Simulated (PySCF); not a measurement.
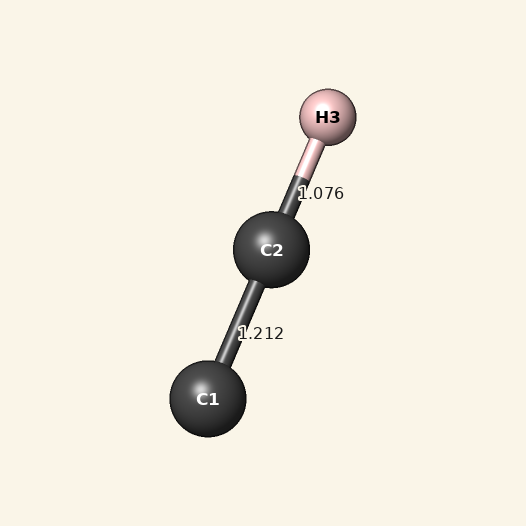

The numbers beside the sticks are distances in Å. Sticks don't show bond order. State: neutral, doublet. The geometry was computed by an optimisation with PBE0-D3(BJ)/def2-SVP. No frequency run is at hand to confirm it as a minimum.

Q: Which of the marked bonds are single, double, triple or aromatic?

A: C1–C2 triple; C2–H3 single. This is one Lewis structure.

Q: Write the SMILES.

A: [C]#C

Time and hardware: the PBE0-D3(BJ)/def2-SVP geometry optimisation behind this (3 atoms in its input) took 1.4 s of wall time on one thread (processor not recorded).
